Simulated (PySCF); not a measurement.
# Single-point calculation, with input and output: WOF$_{2}$

WOF$_{2}$, computed with RKS-based PBE0, W def2-SVP with ECP60, O def2-SVP, F def2-SVP; non-relativistic Hamiltonian with a scalar-relativistic core potential; density fitting (PySCF 2.14.0).

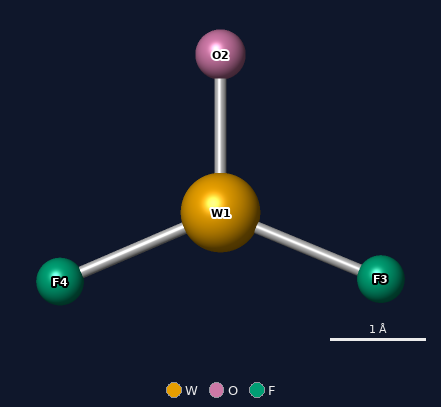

The structure (ball-and-stick view, seen on its broad side; atoms are numbered from 1 in the order of the input). Sticks mark near contacts.

Summary

```tsv
quantity	value
outcome	converged
SCF energy	−341.614532 hartree
hardware	2 threads of Arm Neoverse V1, 24 GiB of memory available, shared host
wall time	4.2 s (CPU time 6.7 s)
peak memory	0.31 GiB
```

The input
```python
from pyscf import gto, scf, dft
mol = gto.M(atom='''
W     -0.000000     0.000000     0.002180
O      0.000000     0.000000     1.672280
F     -1.694450     0.000000    -0.714490
F      1.694450     0.000000    -0.714490''',
    basis={'W': 'def2-SVP', 'O': 'def2-SVP', 'F': 'def2-SVP'},
    ecp={'W': 'def2-SVP'},
    charge=0, spin=0)
mf = dft.RKS(mol, xc='PBE0')
mf.grids.atom_grid = (50, 194)
aux = {'W': 'def2-universal-JKFIT', 'O': 'def2-universal-JKFIT', 'F': 'def2-universal-JKFIT'}
mf = mf.density_fit(auxbasis=aux)
mf.conv_tol = 1e-08
mf.diis_space = 10
mf.max_cycle = 60
mf.init_guess = 'minao'
mf.verbose = 4
mf.kernel()
```

The script is an equivalent of the set-up of the self-consistent field. The run itself was carried out by a driver, which started from the orbitals of the step before it where there was one and computed the further properties.

Run as:
```bash
OMP_NUM_THREADS=2 python axn.py task.json out
```

What the program printed
```
init E= -329.20545697852
  HOMO = -0.375606250943901  LUMO = -0.352455349396662  gap/eV = 0.62997
cycle= 1 E= -341.306349242817  delta_E= -12.1  |g|= 1.28  |ddm|= 7.21
  HOMO = -0.246305252241656  LUMO = -0.201036080881682  gap/eV = 1.23184
cycle= 2 E= -337.949384473959  delta_E= 3.36  |g|= 4.12  |ddm|=  3.5
  HOMO = -0.219246602995337  LUMO = -0.0724438677548018  gap/eV = 3.99471
cycle= 3 E= -341.543646014328  delta_E= -3.59  |g|= 0.605  |ddm|= 3.04
  HOMO = -0.24632542237692  LUMO = -0.122406639652493  gap/eV = 3.37200
cycle= 4 E= -341.595712428789  delta_E= -0.0521  |g|= 0.319  |ddm|= 0.604
  HOMO = -0.265121347823747  LUMO = -0.137850598303007  gap/eV = 3.46321
cycle= 5 E= -341.613387353806  delta_E= -0.0177  |g|= 0.0684  |ddm|= 0.255
  HOMO = -0.253503201989808  LUMO = -0.12370733315533  gap/eV = 3.53193
cycle= 6 E= -341.614477869243  delta_E= -0.00109  |g|= 0.016  |ddm|= 0.0898
  HOMO = -0.253807309210881  LUMO = -0.123941835085269  gap/eV = 3.53382
cycle= 7 E= -341.614528047193  delta_E= -5.02e-05  |g|= 0.00432  |ddm|= 0.0096
  HOMO = -0.253773984661265  LUMO = -0.123842194876207  gap/eV = 3.53562
cycle= 8 E= -341.614531910194  delta_E= -3.86e-06  |g|= 0.000343  |ddm|= 0.00325
  HOMO = -0.253816152752968  LUMO = -0.123895448588847  gap/eV = 3.53532
cycle= 9 E= -341.614531947791  delta_E= -3.76e-08  |g|= 6.1e-05  |ddm|= 0.000665
  HOMO = -0.25382610754118  LUMO = -0.123907739126821  gap/eV = 3.53526
cycle= 10 E= -341.614531950135  delta_E= -2.34e-09  |g|= 1.21e-05  |ddm|= 0.000217
  HOMO = -0.253826935034688  LUMO = -0.123908410324546  gap/eV = 3.53526
```

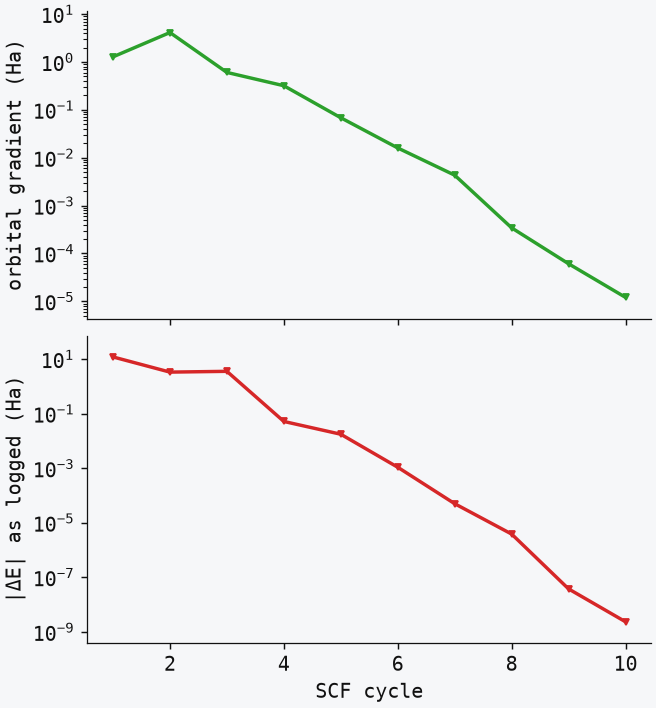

Convergence of the self-consistent field: orbital gradient and size of the energy change against the SCF cycle. The residual comes down, with one marked jump up, by a factor of about 3, at step 2.

```
Extra cycle  E= -341.61453195007  delta_E= 6.56e-11  |g|= 2.84e-05  |ddm|= 4.48e-05
converged SCF energy = -341.61453195007
```
